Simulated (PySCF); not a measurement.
## Single-point calculation, with input and output: CNRaS (charge +2)

System: CNRaS, charge +2.
Method: RKS PBE0, Ra CRENBL with ECP78, N def2-SVP, C def2-SVP, S def2-SVP; non-relativistic Hamiltonian with a scalar-relativistic core potential; density fitting (PySCF 2.14.0).

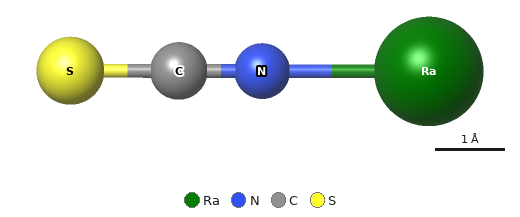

**Figure 1.** The input geometry (ball-and-stick view, seen on its broad side). Sticks mark near contacts. Bond lengths as drawn: C–N 1.21 Å, C–S 1.57 Å and N–Ra 2.42 Å.

### Input file
```python
mol = gto.M(atom='''
Ra    -0.00000     0.00000    -0.71299
N      0.00000     0.00000     1.70540
C     -0.00000     0.00000     2.91497
S     -0.00000    -0.00000     4.48908''',
    basis={'Ra': 'CRENBL', 'N': 'def2-SVP', 'C': 'def2-SVP', 'S': 'def2-SVP'},
    ecp={'Ra': 'CRENBL'},
    charge=2, spin=0)
mf = dft.RKS(mol, xc='PBE0')
mf.grids.atom_grid = (50, 194)  # f atoms: at least (60, 302), unpruned
mf = mf.density_fit()  # Ra AutoAux, N def2-universal-JKFIT, C def2-universal-JKFIT, S def2-universal-JKFIT
mf.conv_tol = 1e-08; mf.max_cycle = 92
mf.kernel(dm0)
```

The script is an equivalent of the set-up of the self-consistent field. The run itself was carried out by a driver, which started from the orbitals of the step before it where there was one and computed the further properties.

Command:
```bash
OMP_NUM_THREADS=2 python <driver script>
```

### The program's output
```
RuntimeError: Electron number 37 and spin 0 are not consistent
Note mol.spin = 2S = Nalpha - Nbeta, not 2S+1
```

### What the run reported

- outcome: refused by the program
- hardware: 2 threads of Arm Neoverse V1, 24 GiB of memory available, shared host

### What went wrong

Some settings of this run were drawn to be unusual or wrong. The program refused the input: “Electron number 37 and spin 0 are not consistent Note mol.spin = 2S = Nalpha - Nbeta, not 2S+1”
